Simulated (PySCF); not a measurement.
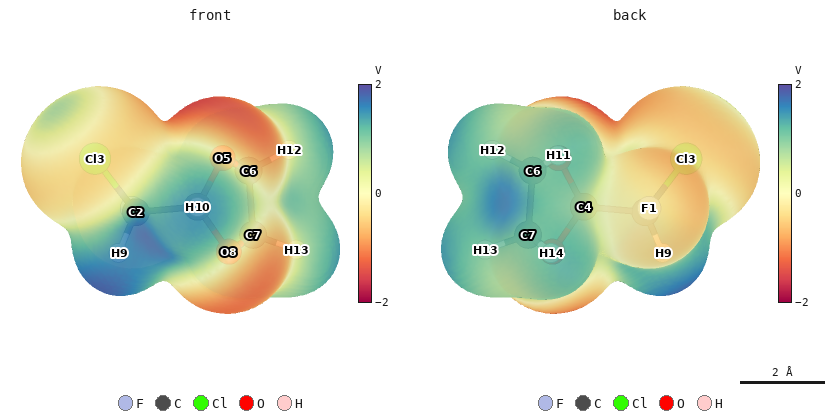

Figure. C$_{4}$H$_{6}$ClFO$_{2}$. The molecular electrostatic potential painted on the density surface at 0.004 e/bohr³, seen from the front and from behind; red is negative and blue positive.

Geometry: GFN2-xTB.

These are results of PBE0/def2-SVPD, SCF density, gas phase (PySCF 2.14.0), not measurements.

Input file:

```
{"job": {"kind": "uv", "xc": "PBE0", "basis": "def2-SVPD", "nstates": 8, "ntriplets": 3}, "charge": 0, "multiplicity": 1}
F      0.992639    -0.533407     1.568613
C      1.662060    -0.343960     0.400823
Cl     2.922111     0.873108     0.660121
C      0.696428     0.124897    -0.721875
O     -0.019763     1.262041    -0.374881
C     -1.233048     0.831499     0.223515
C     -1.378384    -0.637043    -0.223426
O     -0.224825    -0.880518    -1.017087
H      2.133253    -1.296635     0.134164
H      1.303785     0.334262    -1.612170
H     -1.172974     0.916945     1.312999
H     -2.029614     1.475130    -0.152876
H     -2.253062    -0.808047    -0.852791
H     -1.399284    -1.318745     0.632706
```

Launched as:

```sh
OMP_NUM_THREADS=1 python probes_run.py task.json out
```

Q: Describe the electrostatic potential map.

A: The most negative region (about −1.4 V) lies over O5, the most positive (about +1.8 V) over C2 and H9. Cl3 shows a σ-hole: about +0.8 V at the tip opposite its bond, against about −0.5 V on its flanks. O5 is a likely acceptor of a hydrogen bond.

Q: How polar is the molecule by this calculation?

A: Its dipole moment is 2.04 D.

Time and hardware: the TDDFT PBE0/def2-SVPD run behind this (14 atoms in its input) took 42 s of wall time on one thread of Arm Neoverse V2, with a peak memory of 0.85 GiB. The host was shared with other jobs, which can slow a run.
